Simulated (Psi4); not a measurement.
AlH$_{2}$O$_{2}$F: single-point calculation

- system: AlH$_{2}$O$_{2}$F, SMILES [OH][Al]([OH])[F]
- method: HF/def2-TZVP, RHF (Psi4 1.11)

The geometry comes from this level: PBE0-D4/def2-TZVP.

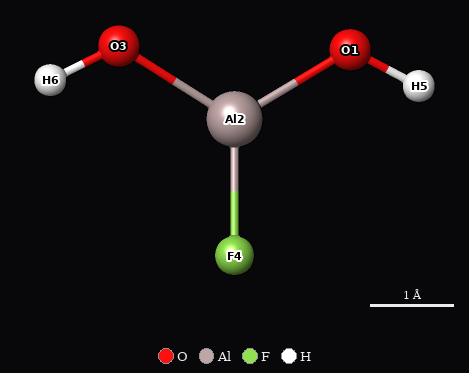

Figure 1. The structure as given in the input (ball-and-stick view, seen at a tilt; atoms are numbered from 1 in the order of the input). Sticks mark near contacts.

### Summary

- outcome: converged
- total energy: −492.573428 hartree
- basis functions: 142
- HOMO: −13.71 eV
- LUMO: 2.08 eV
- dipole moment: 0.98 D
- hardware: 1 thread of Intel Xeon @ 2.60GHz (Ice Lake), 24 GiB of memory available, shared host
- wall time: 3 s
- peak memory: 0.26 GiB

### The input (job.dat)
```
memory 1600 MB

molecule molecule1 {
  0 1
  O     -0.572600     1.327600    -0.678800
  Al    -0.045500    -0.145500    -0.067500
  O      1.058000    -0.139600     1.199000
  F     -0.598500    -1.564400    -0.695900
  H     -1.198300     1.397500    -1.397100
  H      1.399100    -0.939600     1.594000
  symmetry c1
}

set {
  basis    def2-TZVP
  scf_type df
  guess    sadno
}

e, wfn = energy('scf', return_wfn=True)
```

Launched with:
```bash
psi4 -n 1 job.dat job.out
```

### What the program printed
```
Psi4 1.11 release

   => Loading Basis Set <=

    Name: DEF2-TZVP
    Role: ORBITAL
    Keyword: BASIS

         ---------------------------------------------------------
                                   SCF
                              RHF Reference
                        1 Threads,   1525 MiB Core
         ---------------------------------------------------------

  ==> Geometry <==

    Molecular point group: c1
    Full point group: C1

    Geometry (in Angstrom), charge = 0, multiplicity = 1:

       Center              X                  Y                   Z               Mass
    ------------   -----------------  -----------------  -----------------  -----------------
         O           -0.514690678332     1.504925741828    -0.597244546562    15.994914619570
         AL           0.012409321668     0.031825741828     0.014055453438    26.981538530000
         O            1.115909321668     0.037725741828     1.280555453438    15.994914619570
         F           -0.540590678332    -1.387074258172    -0.614344546562    18.998403162730
         H           -1.140390678332     1.574825741828    -1.315544546562     1.007825032230
         H            1.457009321668    -0.762274258172     1.675555453438     1.007825032230

  Running in c1 symmetry.

  Rotational constants: A =      0.22352  B =      0.21797  C =      0.11036 [cm^-1]
  Rotational constants: A =   6701.10426  B =   6534.46854  C =   3308.36872 [MHz]
  Nuclear repulsion =  161.360137223680454

  Charge       = 0
  Multiplicity = 1
  Electrons    = 40
  Nalpha       = 20
  Nbeta        = 20

  ==> Algorithm <==

  SCF Algorithm Type is DF.
  DIIS enabled.
  MOM disabled.
  Fractional occupation disabled.
  Guess Type is SADNO.
  Energy threshold   = 1.00e-06
  Density threshold  = 1.00e-06
  Integral threshold = 1.00e-12

  ==> Primary Basis <==

  Basis Set: DEF2-TZVP
    Blend: DEF2-TZVP
    Number of shells: 54
    Number of basis functions: 142
    Number of Cartesian functions: 162
    Spherical Harmonics?: true
    Max angular momentum: 3

   => Loading Basis Set <=

    Name: (DEF2-TZVP AUX)
    Role: JKFIT
    Keyword: DF_BASIS_SCF

  ==> Integral Setup <==

  DFHelper Memory: AOs need 0.063 GiB; user supplied 1.118 GiB.
  SCF_SUBTYPE=INCORE selected. In-core MEM_DF algorithm will be used.
  Using in-core AOs.

  ==> MemDFJK: Density-Fitted J/K Matrices <==

    J tasked:                   Yes
    K tasked:                   Yes
    wK tasked:                   No
    Memory [MiB]:              1144
    Algorithm:                 Core
    Schwarz Cutoff:           1E-12
    Mask sparsity (%):       3.6897
    Fitting Condition:        1E-10

   => Auxiliary Basis Set <=

  Basis Set: (DEF2-TZVP AUX)
    Blend: DEF2-UNIVERSAL-JKFIT
    Number of shells: 125
    Number of basis functions: 395
    Number of Cartesian functions: 474
    Spherical Harmonics?: true
    Max angular momentum: 4

  Minimum eigenvalue in the overlap matrix is 4.6041908064E-03.
  Reciprocal condition number of the overlap matrix is 8.6526101671E-04.
    Using symmetric orthogonalization.

  ==> Pre-Iterations <==

   -------------------------------------------------------
    Irrep   Nso     Nmo     Nalpha   Nbeta   Ndocc  Nsocc
   -------------------------------------------------------
     A        142     142      20      20      20       0
   -------------------------------------------------------
    Total     142     142      20      20      20       0
   -------------------------------------------------------

  ==> Iterations <==

                           Total Energy        Delta E     RMS |[F,P]|

   @DF-RHF iter   1:  -491.54327488830450   -4.91543e+02   1.32210e-02 DIIS/ADIIS
   @DF-RHF iter   2:  -492.52361167068779   -9.80337e-01   2.32326e-03 DIIS/ADIIS
   @DF-RHF iter   3:  -492.56630239543267   -4.26907e-02   1.00446e-03 DIIS/ADIIS
   @DF-RHF iter   4:  -492.57257924071467   -6.27685e-03   3.07199e-04 DIIS/ADIIS
   @DF-RHF iter   5:  -492.57339217663610   -8.12936e-04   5.45474e-05 DIIS
   @DF-RHF iter   6:  -492.57342544233188   -3.32657e-05   1.04161e-05 DIIS
   @DF-RHF iter   7:  -492.57342737048759   -1.92816e-06   5.04100e-06 DIIS
   @DF-RHF iter   8:  -492.57342774446698   -3.73979e-07   1.42656e-06 DIIS
   @DF-RHF iter   9:  -492.57342778903228   -4.45653e-08   3.44550e-07 DIIS
  Energy and wave function converged.

  ==> Post-Iterations <==

    Orbital Energies [Eh]
    ---------------------

    Doubly Occupied:

       1A    -58.488003     2A    -26.258302     3A    -20.548520
       4A    -20.548511     5A     -4.902678     6A     -3.220668
       7A     -3.219080     8A     -3.217931     9A     -1.544454
      10A     -1.321694    11A     -1.312304    12A     -0.718421
      13A     -0.674804    14A     -0.667531    15A     -0.633827
      16A     -0.630072    17A     -0.540780    18A     -0.527595
      19A     -0.521512    20A     -0.503905

    Virtual:

      21A      0.076501    22A      0.112840    23A      0.138302
      24A      0.175528    25A      0.182799    26A      0.246331
      27A      0.299036    28A      0.344673    29A      0.349471
      30A      0.351708    31A      0.388240    32A      0.389726
      33A      0.433549    34A      0.521324    35A      0.537538
      36A      0.655304    37A      0.685189    38A      0.685214
      39A      0.689133    40A      0.700685    41A      0.708259
      42A      0.785499    43A      0.839995    44A      0.855958
      45A      0.875627    46A      0.878319    47A      0.915625
      48A      0.920329    49A      0.929573    50A      0.957572
      51A      0.987887    52A      1.017243    53A      1.022602
      54A      1.022959    55A      1.027102    56A      1.040559
      57A      1.190318    58A      1.289979    59A      1.334172
      60A      1.374076    61A      1.450828    62A      1.596743
      63A      1.657554    64A      1.798604    65A      1.841484
      66A      1.964063    67A      2.084589    68A      2.097927
      69A      2.123865    70A      2.230231    71A      2.240958
      72A      2.243275    73A      2.329552    74A      2.342855
      75A      2.372525    76A      2.476535    77A      2.494480
      78A      2.511071    79A      2.587349    80A      2.615234
      81A      2.707631    82A      2.710289    83A      2.771740
      84A      2.849307    85A      2.967680    86A      3.108971
      87A      3.121314    88A      3.137790    89A      3.162903
      90A      3.255702    91A      3.501919    92A      3.697022
      93A      3.753503    94A      3.832902    95A      3.962416
      96A      4.157999    97A      4.212613    98A      4.240371
      99A      4.491934   100A      5.564888   101A      5.585662
     102A      5.598772   103A      5.600784   104A      5.613274
     105A      5.615233   106A      5.633289   107A      5.649579
     108A      5.863232   109A      5.899102   110A      5.912542
     111A      5.948351   112A      6.732020   113A      6.799489
     114A      6.840330   115A      6.949963   116A      6.973626
     117A      7.042290   118A      7.070951   119A      7.122489
     120A      7.248629   121A      7.291642   122A      7.412582
     123A      7.413682   124A      7.424451   125A      7.426724
     126A      7.432668   127A      7.438726   128A      7.446756
     129A      7.553275   130A      7.571868   131A      8.442543
     132A      8.965107   133A      9.014048   134A      9.153961
     135A      9.297804   136A      9.310992   137A      9.879156
     138A     10.478432   139A     10.500993   140A     44.976430
     141A     45.023839   142A     58.697292

    Final Occupation by Irrep:
              A
    DOCC [    20 ]
    NA   [    20 ]
    NB   [    20 ]

  @DF-RHF Final Energy:  -492.57342778903228

   => Energetics <=

    Nuclear Repulsion Energy =            161.3601372236804536
    One-Electron Energy =               -1007.8657701906579405
    Two-Electron Energy =                 353.9322051779452067
    Total Energy =                       -492.5734277890322801

Computation Completed

Properties will be evaluated at   0.000000,   0.000000,   0.000000 [a0]

Properties computed using the SCF density matrix

 Multipole Moments:

 ------------------------------------------------------------------------------------
     Multipole            Electronic (a.u.)      Nuclear  (a.u.)        Total (a.u.)
 ------------------------------------------------------------------------------------

 L = 1.  Multiply by 2.5417464519 to convert [e a0] to [Debye]
 Dipole X            :         -0.9281595            0.7981690           -0.1299904
 Dipole Y            :         -2.3815459            2.0481412           -0.3334047
 Dipole Z            :         -1.0551390            0.9072918           -0.1478472
 Magnitude           :                                                    0.3871886

 ------------------------------------------------------------------------------------

	total time  =          2 seconds =       0.03 minutes

    Psi4 run time: 0:00:01.93
```

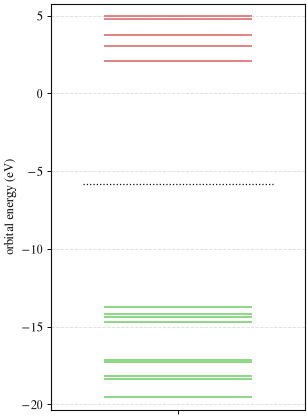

Figure 2. Orbital energies near the frontier; the dotted line parts filled from empty levels, and levels within 0.02 eV of each other stand side by side. Highest filled −13.71 eV, lowest empty 2.08 eV, 15.79 eV apart.
